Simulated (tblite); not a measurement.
# GFN1-xTB run of C3H2F2 (SMILES FC1=C(F)C1)

Aim: the electronic atomisation energy of C3H2F2 at GFN1-xTB, from 4 runs. 

The calculation is run with tblite 0.8.0.

15 further runs of the same task are left out: 15 set aside as unsound or not needed.

## 1. The structure to begin with

The species is C3H2F2 (7 atoms), meant as a singlet with charge 0. SMILES: `FC1=C(F)C1`. The shape was relaxed beforehand at GFN1-xTB.

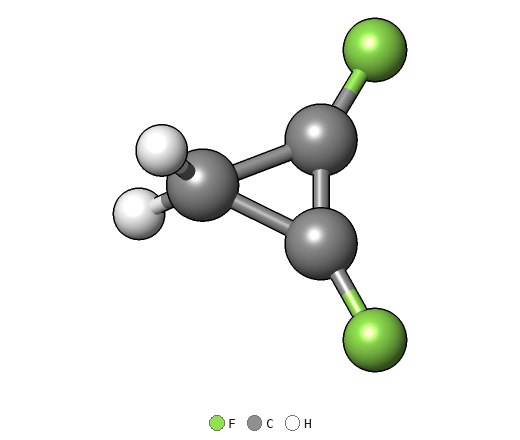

Viewed from a chosen angle; fluorine green, carbon grey, hydrogen white.

## 2. The harmonic vibrations at GFN1-xTB

molecule.xyz reads:

```xyz
7

F      0.050271    -1.921337     0.988857
C     -0.076117    -0.798874     0.321715
C     -0.650937    -0.065162    -0.565266
F     -1.557562     0.131240    -1.492860
C      0.493141     0.585736     0.164932
H      0.292444     1.343147     0.921796
H      1.448760     0.725251    -0.339173
```

script.py reads:

```python
import json
import numpy as np
from tblite.interface import Calculator
from tblite.interface import symbols_to_numbers
from ase.data import atomic_masses

symbols = list(map(str, np.loadtxt("molecule.xyz", skiprows=2, usecols=0, dtype=str, ndmin=1)))
numbers = np.array(symbols_to_numbers(symbols))
positions = np.loadtxt("molecule.xyz", skiprows=2, usecols=(1, 2, 3), ndmin=2) / 0.52917721

xtb = Calculator("GFN1-xTB", numbers, positions, charge=0, uhf=0)
xtb.set("verbosity", 0)
xtb.set("accuracy", 0.01)
res = xtb.singlepoint()
h = 0.005  # bohr
n = positions.size
H, D = np.zeros((n, n)), np.zeros((n, 3))
for a in range(n):
    g, d = [], []
    for sign in (1, -1):
        x = positions.ravel().copy()
        x[a] += sign * h
        xtb.update(x.reshape(-1, 3))
        y = xtb.singlepoint()
        g.append(y.get('gradient').ravel())
        d.append(y.get('dipole'))
    H[a], D[a] = (g[0] - g[1]) / (2 * h), (d[0] - d[1]) / (2 * h)
mass = np.repeat(atomic_masses[numbers], 3)
H = (H + H.T) / 2 / np.sqrt(np.outer(mass, mass))
# project out translations and rotations
com = positions - atomic_masses[numbers] @ positions / atomic_masses[numbers].sum()
T = [np.tile(v, len(numbers)) for v in np.eye(3)] + [np.cross(com, v).ravel() for v in np.eye(3)]
U, sv, _ = np.linalg.svd((np.array(T) * np.sqrt(mass)).T)
Q = U[:, (sv > 1e-3 * sv.max()).sum():]
w, V = np.linalg.eigh(Q.T @ H @ Q)
freq = np.sign(w) * np.sqrt(np.abs(w)) * 5140.487
inten = (((Q @ V).T / np.sqrt(mass)) @ D) ** 2
inten = inten.sum(axis=1) * 974.88
print(f"E = {res.get('energy'):.8f} Eh, max gradient {np.abs(res.get('gradient')).max():.2e} Eh/bohr")
print("mode   frequency/cm^-1   IR/(km/mol)")
for i, (v, s) in enumerate(zip(freq, inten), 1):
    print(f"{i:4d} {v:14.2f} {s:14.3f}")
zpe = freq[freq > 0].sum() / 2 / 219474.63
print(f"imaginary modes: {(freq < -10).sum()}, zero-point energy {zpe:.6f} Eh = {zpe * 627.5095:.4f} kcal/mol")
out = {k: np.asarray(res.get(k)).tolist() for k in ("energy", "gradient", "charges", "dipole", "orbital-energies", "orbital-occupations")}
out.update(symbols=symbols, positions=(positions * 0.529177210903).tolist(), frequencies=freq.tolist(), intensities=inten.tolist(), zpe=zpe)
json.dump(out, open("results.json", "w"))
```

Run with:

```sh
$ python script.py
```

The program printed:

```text
E = -17.58397952 Eh, max gradient 2.28e-05 Eh/bohr
mode   frequency/cm^-1   IR/(km/mol)
   1         260.77          3.585
   2         263.86         18.545
   3         307.32          0.000
   4         422.81          0.001
   5         734.92         23.930
   6         787.96         41.858
   7         963.76          0.000
   8        1028.10         17.557
   9        1043.42          1.079
  10        1228.32         23.037
  11        1289.74        489.563
  12        1462.38          0.403
  13        2079.75         48.769
  14        3033.18         19.236
  15        3055.43          9.793
imaginary modes: 0, zero-point energy 0.040920 Eh = 25.6775 kcal/mol
```

Wall time 0.37 s (1 thread of Intel Xeon at 2.70GHz, shared host).

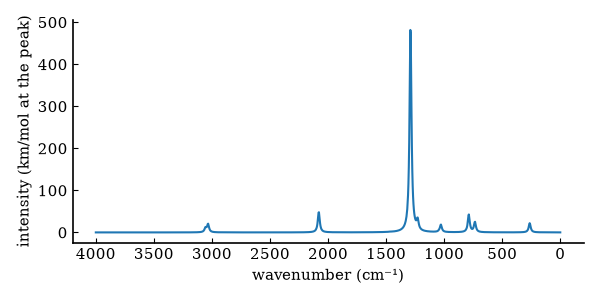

Harmonic infrared spectrum, unscaled, lines broadened by 10 cm⁻¹.

## 3. The C atom: the energy at GFN1-xTB

molecule.xyz reads:

```xyz
1

C      0.000000     0.000000     0.000000
```

xtb_job.py reads:

```python
"""GFN1-xTB single point with ASE"""
import json
import numpy as np
from ase.io import read
from tblite.ase import TBLite
from ase.units import Hartree
from ase.units import Debye

mol = read("molecule.xyz")
start = mol.get_positions()

mol.calc = TBLite(
    method="GFN1-xTB",
    multiplicity=3,
    accuracy=0.1,
    spin_polarization=1.0,
    verbosity=0,
)
print(f"Energy: {mol.get_potential_energy() / Hartree:.6f} Eh")
print(f"Dipole: {np.linalg.norm(mol.get_dipole_moment()) / Debye:.4f} D")
print("Charges:", np.round(mol.get_charges(), 4))
json.dump(dict(energy=mol.get_potential_energy(), forces=mol.get_forces().tolist(), dipole=mol.get_dipole_moment().tolist(), charges=mol.get_charges().tolist(),
               symbols=mol.get_chemical_symbols(), start=start.tolist(), final=mol.positions.tolist()), open("results.json", "w"))
```

Run with:

```sh
$ python xtb_job.py
```

The program printed:

```text
Energy: -1.784672 Eh
Dipole: 0.0000 D
Charges: [-0.]
```

It took 0.97 s on 1 thread of Intel Xeon at 2.70GHz, shared host.

## 4. The F atom: the energy at GFN1-xTB

molecule.xyz reads:

```xyz
1

F      0.000000     0.000000     0.000000
```

job.py reads:

```python
import json
import numpy as np
from ase.io import read
from tblite.ase import TBLite
from ase.units import Hartree
from ase.units import Debye

system = read("molecule.xyz")
start = system.get_positions()

system.calc = TBLite(
    method="GFN1-xTB",
    multiplicity=2,
    accuracy=0.1,
    spin_polarization=1.0,
    verbosity=0,
)
print(f"Potential energy: {system.get_potential_energy() / Hartree:.6f} Eh")
print(f"Dipole: {np.linalg.norm(system.get_dipole_moment()) / Debye:.4f} D")
print("Charges:", np.round(system.get_charges(), 4))
json.dump(dict(energy=system.get_potential_energy(), forces=system.get_forces().tolist(), dipole=system.get_dipole_moment().tolist(), charges=system.get_charges().tolist(),
               symbols=system.get_chemical_symbols(), start=start.tolist(), final=system.positions.tolist()), open("results.json", "w"))
```

Run with:

```sh
$ python job.py
```

The program printed:

```text
Potential energy: -5.011907 Eh
Dipole: 0.0000 D
Charges: [0.]
```

It took 1.1 s on 1 thread of Intel Xeon at 2.70GHz, shared host.

## 5. The H atom: the energy at GFN1-xTB

job.py reads:

```python
import json
import numpy as np
from ase import Atom, Atoms
from tblite.ase import TBLite
from ase.units import Hartree
from ase.units import Debye

molecule = Atoms([
    Atom("H", (0.000000, 0.000000, 0.000000)),
])
start = molecule.get_positions()

molecule.calc = TBLite(
    method="GFN1-xTB",
    charge=0,
    multiplicity=2,
    accuracy=0.1,
    spin_polarization=1.0,
    verbosity=0,
)
print(f"Energy: {molecule.get_potential_energy() / Hartree:.6f} Eh")
print(f"Dipole: {np.linalg.norm(molecule.get_dipole_moment()) / Debye:.4f} D")
for a, q in zip(molecule, molecule.get_charges()):
    print(f"{a.symbol}{a.index + 1} {q:+.4f}")
json.dump(dict(energy=molecule.get_potential_energy(), forces=molecule.get_forces().tolist(), dipole=molecule.get_dipole_moment().tolist(), charges=molecule.get_charges().tolist(),
               symbols=molecule.get_chemical_symbols(), start=start.tolist(), final=molecule.positions.tolist()), open("results.json", "w"))
```

Run the same way, it converges to -0.43724 Eh (log not shown).

## 6. What came out

At GFN1-xTB:

| quantity | value |
| --- | --- |
| molecule: total energy | -17.58398 Eh |
| molecule: dipole moment | 1.32 D |
| molecule: HOMO energy | -11.95 eV |
| molecule: LUMO energy | -6.72 eV |
| molecule: HOMO–LUMO gap | 5.24 eV |
| molecule: largest force on an atom | 0.001 eV/Å |
| molecule: lowest harmonic wavenumber | 261 cm⁻¹ |
| molecule: highest harmonic wavenumber | 3055 cm⁻¹ |
| molecule: zero-point energy | 107.4 kJ/mol |
| C atom: total energy | -1.78467 Eh |
| C atom: dipole moment | 0.00 D |
| C atom: largest force on an atom | 0.000 eV/Å |
| F atom: total energy | -5.01191 Eh |
| F atom: dipole moment | 0.00 D |
| F atom: largest force on an atom | 0.000 eV/Å |
| H atom: total energy | -0.43724 Eh |
| H atom: dipole moment | 0.00 D |
| H atom: largest force on an atom | 0.000 eV/Å |
| electronic atomisation energy | 36.236 eV |

What this shows: Taking the molecule apart into free atoms costs 36.24 eV (3496 kJ/mol), before zero-point energy and without spin-orbit coupling. Tight-binding and semi-empirical models aren't fitted to free atoms, so this value can be far from the true one. All 15 modes (molecule) are real, so the shape is a minimum at this level.
